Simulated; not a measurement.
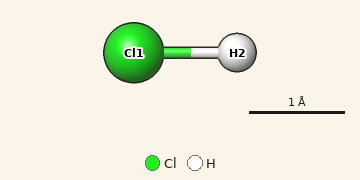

*The structure (ball-and-stick view, seen on its broad side; atoms are numbered from 1 in the order of the input).*

Bond lengths as drawn: Cl–H 1.09 Å.

**HCl: single-point calculation**

- system: HCl
- method: LC-wPBE/LANL2DZ, UKS, core potentials LANL2DZ

A bond length was changed on purpose from its optimised value.

**The program's output**
```
Functional definition: LC-wPBE
  name "LC-wPBE"
  parameter omega = 0.4/bohr
  exchange = pbe_x_sr(omega) + exact_x_lr(omega)
  correlation = pbe_c
146 factors; integrals over basis functions are off by at most 5.9e-4 eV
55 factors; integrals over basis functions are off by at most 4.6e-5 eV
mean field evaluation 1: about -421.9948 eV, gradient 8.0e0 eV
mean field evaluation 2: about -422.3830 eV, gradient 1.5e0 eV
mean field evaluation 4: about -422.3942 eV, gradient 2.0e-1 eV
mean field evaluation 8: about -422.3901 eV, gradient 1.2e-3 eV
mean field -422.39014064 eV, -15.5225513621 hartree, gradient 1.3e-5 eV, S^2 0.000000; 0 other end points of the search recorded, 0 dependent functions left out
reference -422.39014064 eV, -15.5225513621 hartree; 4, 4 occupied and 6, 6 virtual orbitals, 146 factors
Total energy: -422.39014064 eV, -15.5225513621 hartree
```

This output came from the following input.

**Input**
```yaml
crystal:
  periodic: [false, false, false]
  atoms:
    - symbol: Cl
      position_ang: [0.382223, -0.124958, 0.196572]
    - symbol: H
      position_ang: [-0.546000, 0.178500, -0.280800]
basis:
  gaussian: {orbitals: LANL2DZ.json}
magnetization: {spin_polarized: true}
hamiltonian: {xc: {name: LC-wPBE}}
```

Launch command:
```bash
dft run run.yaml --threads 1 --pin off --max-ram 2610MiB --events-out events.jsonl --progress --plain --runs-dir runs
```

**Results in brief**

| quantity | value |
| --- | --- |
| outcome | converged |
| total energy | −15.522551 hartree |
| basis functions | 10 |
| SCF solution under orbital rotations | stable |
| hardware | 1 thread of AMD EPYC (Zen 3), 128 GiB of memory available, shared host |
| peak memory | 0.098 GiB |

Timing: the run behind this (2 atoms in its input) took 0.38 s on one thread of AMD EPYC 7R43 (Zen 3). The machine was shared with other jobs. The program was a development build.
